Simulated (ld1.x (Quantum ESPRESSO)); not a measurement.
# Pseudopotential generation for Pr: TM, PBEsol, part 2 of 2

Aim: build the potential from the settings below, then test how well it stands in for the atom: other configurations, scattering, ghost states and the plane-wave cutoff that it needs.

ld1.x (Quantum ESPRESSO) 7.5; PBEsol, non-relativistic. Step numbers count through all parts.

### Step 3. Transferability test

Contents of Pr.test.in:

```
 &input
   title='Pr', zed=59., rel=0, dft='PBESOL', iswitch=2,
   config='[Xe] 4f3 5d0 6s2 6p0'
 /
 &test
   file_pseudo='Pr.UPF', nconf=8,
   configts(1)='4f3 5d0 6s2 6p0',
   configts(2)='4f3 5d0 6s1 6p0',
   configts(3)='4f3 5d0 6s0 6p0',
   configts(4)='4f2 5d0 6s0 6p0',
   configts(5)='4f3 5d0 6s0 6p1',
   configts(6)='4f2 5d0 6s2 6p0',
   configts(7)='4f2 5d1 6s2 6p0',
   configts(8)='4f3 5d1 6s1 6p0'
 /
```

The run is started by

```bash
$ ld1.x < Pr.test.in > Pr.test.out
```

Pr.test.out, the pseudopotential blocks, each with the warnings that came before it:

```text
     ---------------------- Testing the pseudopotential ----------------------

     Pr

     atomic number is 59.00   valence charge is  5.00
     dft =PBESOL   lsd =0 sic =0 latt =0  beta=0.20 tr2=1.0E-14
     mesh =1255 r(mesh) =  99.23220 xmin = -7.00 dx = 0.01250

     n l     nl             e AE (Ry)        e PS (Ry)    De AE-PS (Ry)
     4 3     4F   1( 3.00)       -0.29781       -0.29781       -0.00000
     3 2     5D   1( 0.00)       -0.18891       -0.18891       -0.00000
     1 0     6S   1( 2.00)       -0.24172       -0.24172       -0.00000
     2 1     6P   1( 0.00)       -0.09902       -0.09902       -0.00000

     eps = 7.4E-15  iter =  4

     Etot =  -17841.019529 Ry,   -8920.509765 Ha, -242739.436718 eV
     Etotps =   -78.974594 Ry,     -39.487297 Ha,   -1074.504087 eV

     Ekin =      71.366880 Ry,      35.683440 Ha,     970.995863 eV
     Encl =     -31.382831 Ry,     -15.691415 Ha,    -426.985163 eV
     Ehrt =      11.378545 Ry,       5.689273 Ha,     154.812994 eV
     Ecxc =     -75.005267 Ry,     -37.502633 Ha,   -1020.498642 eV
     (Ecc =     -66.465801 Ry,     -33.232901 Ha,    -904.313292 eV)
     Epseu=     -55.331921 Ry,     -27.665961 Ha,    -752.829139 eV

     ---------------------- End of pseudopotential test ----------------------

     Warning: n=2, l=1 expected 0 nodes, found 1
     ---------------------- Testing the pseudopotential ----------------------

     Pr

     atomic number is 59.00   valence charge is  5.00
     dft =PBESOL   lsd =0 sic =0 latt =0  beta=0.20 tr2=1.0E-14
     mesh =1255 r(mesh) =  99.23220 xmin = -7.00 dx = 0.01250

     n l     nl             e AE (Ry)        e PS (Ry)    De AE-PS (Ry)
     4 3     4F   1( 3.00)       -0.71827       -0.71942        0.00115
     3 2     5D   1( 0.00)       -0.57491       -0.57690        0.00199
     1 0     6S   1( 1.00)       -0.56466       -0.56581        0.00115
     2 1     6P   1( 0.00)       -0.38221       -0.38221        0.00000

     eps = 2.7E-15  iter =  9

     Etot =  -17840.618908 Ry,   -8920.309454 Ha, -242733.985987 eV
     Etotps =   -78.573630 Ry,     -39.286815 Ha,   -1069.048692 eV
     dEtot_ae =       0.400621 Ry
     dEtot_ps =       0.400964 Ry,   Delta E=      -0.000343 Ry

     Ekin =      71.523283 Ry,      35.761641 Ha,     973.123836 eV
     Encl =     -29.252177 Ry,     -14.626089 Ha,    -397.996149 eV
     Ehrt =       9.558534 Ry,       4.779267 Ha,     130.050487 eV
     Ecxc =     -74.743004 Ry,     -37.371502 Ha,   -1016.930372 eV
     (Ecc =     -66.465801 Ry,     -33.232901 Ha,    -904.313292 eV)
     Epseu=     -55.660266 Ry,     -27.830133 Ha,    -757.296495 eV

     ---------------------- End of pseudopotential test ----------------------

     ---------------------- Testing the pseudopotential ----------------------

     Pr

     atomic number is 59.00   valence charge is  5.00
     dft =PBESOL   lsd =0 sic =0 latt =0  beta=0.20 tr2=1.0E-14
     mesh =1255 r(mesh) =  99.23220 xmin = -7.00 dx = 0.01250

     n l     nl             e AE (Ry)        e PS (Ry)    De AE-PS (Ry)
     4 3     4F   1( 3.00)       -1.20962       -1.22114        0.01152  !
     3 2     5D   1( 0.00)       -1.01618       -1.02855        0.01237  !
     1 0     6S   1( 0.00)       -0.90667       -0.91775        0.01108  !
     2 1     6P   1( 0.00)       -0.67655       -0.67655        0.00000

     eps = 4.4E-15  iter =  5

     Etot =  -17839.883294 Ry,   -8919.941647 Ha, -242723.977441 eV
     Etotps =   -77.833754 Ry,     -38.916877 Ha,   -1058.982175 eV
     dEtot_ae =       1.136236 Ry
     dEtot_ps =       1.140839 Ry,   Delta E=      -0.004604 Ry

     Ekin =      71.769872 Ry,      35.884936 Ha,     976.478856 eV
     Encl =     -26.686444 Ry,     -13.343222 Ha,    -363.087571 eV
     Ehrt =       7.837250 Ry,       3.918625 Ha,     106.631220 eV
     Ecxc =     -74.469158 Ry,     -37.234579 Ha,   -1013.204507 eV
     (Ecc =     -66.465801 Ry,     -33.232901 Ha,    -904.313292 eV)
     Epseu=     -56.285275 Ry,     -28.142637 Ha,    -765.800173 eV

     ---------------------- End of pseudopotential test ----------------------

     Warning: n=1, l=0 expected 0 nodes, found 1
     Warning: n=4, l=3 expected 0 nodes, found 1
     ---------------------- Testing the pseudopotential ----------------------

     Pr

     atomic number is 59.00   valence charge is  5.00
     dft =PBESOL   lsd =0 sic =0 latt =0  beta=0.20 tr2=1.0E-14
     mesh =1255 r(mesh) =  99.23220 xmin = -7.00 dx = 0.01250

     n l     nl             e AE (Ry)        e PS (Ry)    De AE-PS (Ry)
     4 3     4F   1( 2.00)       -2.45134       -2.80377        0.35242  !
     3 2     5D   1( 0.00)       -1.80141       -1.91498        0.11356  !
     1 0     6S   1( 0.00)       -1.47010       -1.47010        0.00000
     2 1     6P   1( 0.00)       -1.17619       -1.17619        0.00000

     eps = 9.4E-20  iter =  7

     Etot =  -17838.070535 Ry,   -8919.035268 Ha, -242699.313612 eV
     Etotps =   -75.851346 Ry,     -37.925673 Ha,   -1032.010134 eV
     dEtot_ae =       2.948994 Ry
     dEtot_ps =       3.123248 Ry,   Delta E=      -0.174254 Ry

     Ekin =      53.369005 Ry,      26.684503 Ha,     726.122306 eV
     Encl =     -18.495747 Ry,      -9.247874 Ha,    -251.647463 eV
     Ehrt =       3.846842 Ry,       1.923421 Ha,      52.338958 eV
     Ecxc =     -72.189690 Ry,     -36.094845 Ha,    -982.190774 eV
     (Ecc =     -66.465801 Ry,     -33.232901 Ha,    -904.313292 eV)
     Epseu=     -42.381756 Ry,     -21.190878 Ha,    -576.633161 eV

     ---------------------- End of pseudopotential test ----------------------

     BEWARE! Errors in PS-KS equations
     Warning: n=3, l=2 expected 0 nodes, found 1
     ---------------------- Testing the pseudopotential ----------------------

     Pr

     atomic number is 59.00   valence charge is  5.00
     dft =PBESOL   lsd =0 sic =0 latt =0  beta=0.20 tr2=1.0E-14
     mesh =1255 r(mesh) =  99.23220 xmin = -7.00 dx = 0.01250

     n l     nl             e AE (Ry)        e PS (Ry)    De AE-PS (Ry)
     4 3     4F   1( 3.00)       -0.78983       -1.22114        0.43131  !
     3 2     5D   1( 0.00)       -0.62858       -0.81715        0.18857  !
     1 0     6S   1( 0.00)       -0.60049       -0.60049        0.00000
     2 1     6P   1( 1.00)       -0.42057       -0.50086        0.08030  !

     eps = 3.6E-15  iter = 55

     Etot =  -17840.437834 Ry,   -8920.218917 Ha, -242731.522349 eV
     Etotps =   -78.334618 Ry,     -39.167309 Ha,   -1065.796769 eV
     dEtot_ae =       0.581695 Ry
     dEtot_ps =       0.639976 Ry,   Delta E=      -0.058281 Ry

     Ekin =      71.269010 Ry,      35.634505 Ha,     969.664280 eV
     Encl =     -26.686444 Ry,     -13.343222 Ha,    -363.087574 eV
     Ehrt =       7.837250 Ry,       3.918625 Ha,     106.631222 eV
     Ecxc =     -74.469158 Ry,     -37.234579 Ha,   -1013.204508 eV
     (Ecc =     -66.465801 Ry,     -33.232901 Ha,    -904.313292 eV)
     Epseu=     -56.285276 Ry,     -28.142638 Ha,    -765.800189 eV

     ---------------------- End of pseudopotential test ----------------------

     BEWARE! Errors in PS-KS equations
     ---------------------- Testing the pseudopotential ----------------------

     Pr

     atomic number is 59.00   valence charge is  5.00
     dft =PBESOL   lsd =0 sic =0 latt =0  beta=0.20 tr2=1.0E-14
     mesh =1255 r(mesh) =  99.23220 xmin = -7.00 dx = 0.01250

     n l     nl             e AE (Ry)        e PS (Ry)    De AE-PS (Ry)
     4 3     4F   1( 2.00)       -1.35718       -2.80377        1.44659  !
     3 2     5D   1( 0.00)       -0.80468       -0.80468        0.00000
     1 0     6S   1( 2.00)       -0.67923       -0.88318        0.20395  !
     2 1     6P   1( 0.00)       -0.46337       -0.46337        0.00000

     eps = 6.8E-15  iter = 45

     Etot =  -17840.214563 Ry,   -8920.107282 Ha, -242728.484593 eV
     Etotps =   -77.617705 Ry,     -38.808853 Ha,   -1056.042677 eV
     dEtot_ae =       0.804966 Ry
     dEtot_ps =       1.356889 Ry,   Delta E=      -0.551922 Ry

     Ekin =      51.602646 Ry,      25.801323 Ha,     702.089764 eV
     Encl =     -18.495747 Ry,      -9.247874 Ha,    -251.647463 eV
     Ehrt =       3.846842 Ry,       1.923421 Ha,      52.338958 eV
     Ecxc =     -72.189690 Ry,     -36.094845 Ha,    -982.190774 eV
     (Ecc =     -66.465801 Ry,     -33.232901 Ha,    -904.313292 eV)
     Epseu=     -42.381756 Ry,     -21.190878 Ha,    -576.633162 eV

     ---------------------- End of pseudopotential test ----------------------

     ---------------------- Testing the pseudopotential ----------------------

     Pr

     atomic number is 59.00   valence charge is  5.00
     dft =PBESOL   lsd =0 sic =0 latt =0  beta=0.20 tr2=1.0E-14
     mesh =1255 r(mesh) =  99.23220 xmin = -7.00 dx = 0.01250

     n l     nl             e AE (Ry)        e PS (Ry)    De AE-PS (Ry)
     4 3     4F   1( 2.00)       -0.72800       -0.96633        0.23833  !
     3 2     5D   1( 1.00)       -0.27028       -0.30545        0.03517  !
     1 0     6S   1( 2.00)       -0.26365       -0.26018       -0.00347
     2 1     6P   1( 0.00)       -0.10528       -0.10528        0.00000

     eps = 8.6E-15  iter = 14

     Etot =  -17840.742512 Ry,   -8920.371256 Ha, -242735.667703 eV
     Etotps =   -78.602826 Ry,     -39.301413 Ha,   -1069.445928 eV
     dEtot_ae =       0.277017 Ry
     dEtot_ps =       0.371768 Ry,   Delta E=      -0.094750 Ry

     Ekin =      54.738738 Ry,      27.369369 Ha,     744.758475 eV
     Encl =     -28.167145 Ry,     -14.083572 Ha,    -383.233530 eV
     Ehrt =       9.618850 Ry,       4.809425 Ha,     130.871122 eV
     Ecxc =     -73.596054 Ry,     -36.798027 Ha,   -1001.325324 eV
     (Ecc =     -66.465801 Ry,     -33.232901 Ha,    -904.313292 eV)
     Epseu=     -41.197215 Ry,     -20.598608 Ha,    -560.516670 eV

     ---------------------- End of pseudopotential test ----------------------

     ---------------------- Testing the pseudopotential ----------------------

     Pr

     atomic number is 59.00   valence charge is  5.00
     dft =PBESOL   lsd =0 sic =0 latt =0  beta=0.20 tr2=1.0E-14
     mesh =1255 r(mesh) =  99.23220 xmin = -7.00 dx = 0.01250

     n l     nl             e AE (Ry)        e PS (Ry)    De AE-PS (Ry)
     4 3     4F   1( 3.00)       -0.17526       -0.15077       -0.02449  !
     3 2     5D   1( 1.00)       -0.11422       -0.10998       -0.00424
     1 0     6S   1( 1.00)       -0.19881       -0.20058        0.00177
     2 1     6P   1( 0.00)       -0.07377       -0.07589        0.00213

     eps = 9.1E-15  iter = 15

     Etot =  -17840.949552 Ry,   -8920.474776 Ha, -242738.484630 eV
     Etotps =   -78.900912 Ry,     -39.450456 Ha,   -1073.501594 eV
     dEtot_ae =       0.069977 Ry
     dEtot_ps =       0.073682 Ry,   Delta E=      -0.003705 Ry

     Ekin =      71.484954 Ry,      35.742477 Ha,     972.602352 eV
     Encl =     -32.333751 Ry,     -16.166875 Ha,    -439.923088 eV
     Ehrt =      11.903614 Ry,       5.951807 Ha,     161.956922 eV
     Ecxc =     -75.168839 Ry,     -37.584419 Ha,   -1022.724149 eV
     (Ecc =     -66.465801 Ry,     -33.232901 Ha,    -904.313292 eV)
     Epseu=     -54.786891 Ry,     -27.393446 Ha,    -745.413631 eV

     ---------------------- End of pseudopotential test ----------------------
```

2 tests gave no usable energy difference (4f3 5d0 6s0 6p1; 4f2 5d0 6s2 6p0).

The tests as a table, with energies relative to 4f3 5d0 6s2 6p0. A star marks tests that logged a warning. The frozen-core shift comes from a second all-electron run, not shown, with the core orbitals held at their reference shape; it is that run's ΔE less the relaxed one.

```csv
valence configuration,charge,ΔE all-electron (eV),error AE − PS (meV),frozen-core shift (meV)
4f3 5d0 6s1 6p0 *,+1,5.451,-4.7,+7.8
4f3 5d0 6s0 6p0,+2,15.459,-63,+71
4f2 5d0 6s0 6p0 *,+3,40.123,-2371,+2698
4f2 5d1 6s2 6p0,0,3.769,-1289,+987
4f3 5d1 6s1 6p0,0,0.952,-50,+31
```

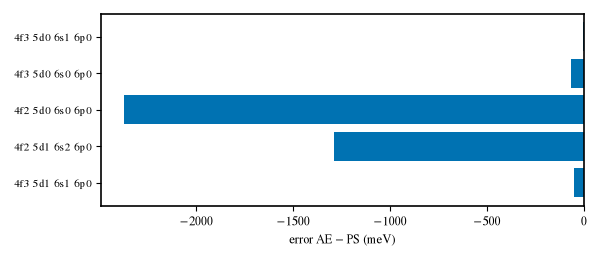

Error of the potential in each test configuration.

### Step 4. Does it scatter like the atom?

Taken from the files of the generation run. The phase is arctan(r·u′/u) with u = r·R, unwrapped, with energies in Ry. A pole is an energy at which the radial function vanishes at the test radius. The pseudo phase is shifted by a multiple of π to meet the all-electron one at the reference energy. Levels narrower than the energy grid can be missing from the poles. The last column is the largest difference on the grid between −1 and +1 Ry.

| channel | radius (bohr) | reference (Ry) | poles AE | poles PS | window around the reference with phases within 0.05 rad (Ry) | largest difference near zero (rad) |
| --- | --- | --- | --- | --- | --- | --- |
| s | 4.39 | -0.24 | 0.52, 3.79 | 0.48, 2.23 | below 0.9 | 0.048 |
| p | 4.39 | -0.10 | -1.54, 1.05, 4.44 | -0.54, 1.01, 3.55 | -0.5 to 1.6 | 3.115 |
| d | 4.39 | -0.19 | -0.01, 2.17 | -0.01, 2.14 | below 3.3 | 0.029 |
| f | 4.39 | -0.30 | -0.28, 1.49, 4.01 | -0.28, 1.55, 4.36 | below 0.6 | 0.059 |

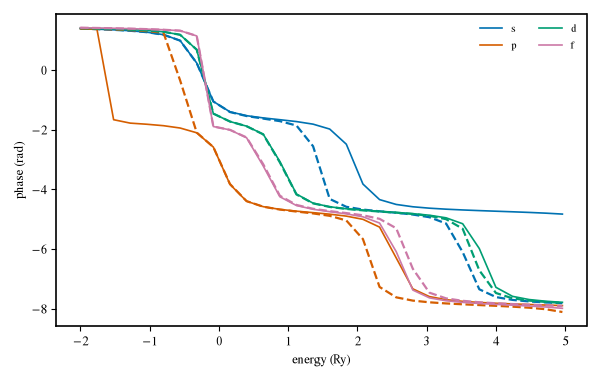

Phases by channel: all-electron solid, pseudo dashed.

### Step 5. Plane-wave convergence, by spherical Bessel functions

This step uses the generator's waves and projectors in a separate script. Basis: spherical Bessel functions vanishing at 20 bohr, q² up to the cutoff; potential fixed at the reference.

All-electron valence levels (Ry): 6s -0.2417, 6p -0.0990, 5d -0.1889, 4f -0.2978. The lowest levels of each channel (Ry) by cutoff; the last column sums, over occupied levels, occupation times the distance from the level at 400 Ry. A positive value at high cutoff is not a bound level.

```csv
cutoff (Ry),s #1,s #2,p #1,p #2,d #1,f #1,Σ f·Δε (mRy)
8,-2.0606,-0.2414,-0.4236,-0.0989,-0.1719,0.0859,1151.5
25,-2.1129,-0.2417,-0.5554,-0.0990,-0.1889,0.0858,1150.7
50,-2.1133,-0.2417,-0.5556,-0.0990,-0.1889,0.0858,1150.7
100,-2.1133,-0.2417,-0.5556,-0.0990,-0.1889,0.0858,1150.4
180,-2.1133,-0.2417,-0.5556,-0.0990,-0.1889,-0.2247,219.0
260,-2.1133,-0.2417,-0.5556,-0.0990,-0.1889,-0.2972,1.5
300,-2.1133,-0.2417,-0.5556,-0.0990,-0.1889,-0.2976,0.3
400,-2.1133,-0.2417,-0.5556,-0.0990,-0.1889,-0.2977,0.0
```

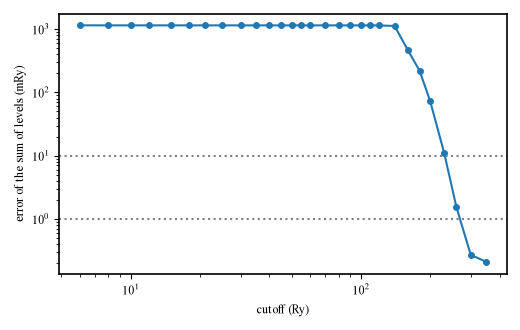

Occupation-weighted error of the valence levels against the cutoff; the dotted lines mark 10 and 1 mRy.

The sum stays within 10 mRy from 260 Ry and within 1 mRy from 300 Ry. The sum leaves out empty levels, which can need more. Ghost test: ghost states, bound below the all-electron valence or empty levels of the same l: s at -28.8 eV, p at -7.6 eV.

### Step 6. Results

The summary covers parts 1 to 2.

| quantity | value |
| --- | --- |
| cutoffs for 10 and 1 mRy, occupied levels | 260 Ry and 300 Ry |
| bound ghosts | s at -28.75 eV, p at -7.56 eV |
| largest test error (AE − PS) | -2371 meV, for 4f2 5d0 6s0 6p0 (one of 4 tests with a warning) (2 tests unsolved) |
| largest phase difference near zero energy, channels read | 3.115 rad |

In words: A bound ghost (s, p) makes it unfit for use: electrons can fall into a state that the atom doesn't have. By total energies transferability is poor: the largest error is 2371 meV on 40.1 eV, for 4f2 5d0 6s0 6p0. Freezing the core accounts for most of it. Of the tests 2 gave no usable energy difference, which is a warning in itself. The potential is very hard: the looser tolerance needs 260 Ry. The slowest occupied level is 4f: taken alone it needs 260 Ry to come within 1 mRy, against 8 Ry for 6s. Of the channels read, p scatters worst near zero energy, by up to 3.12 rad. A step near π is an extra or missing state, not a misfit of shape. The pseudo curves have a pole with no partner nearby in the atom's: p at -0.54 Ry. A non-relativistic atom is unphysical at this Z; the numbers test the scheme, not the element. All of this concerns the isolated atom, not yet a solid.

Time and hardware: the run behind this took 2.2 s of wall time on one thread (processor not recorded).
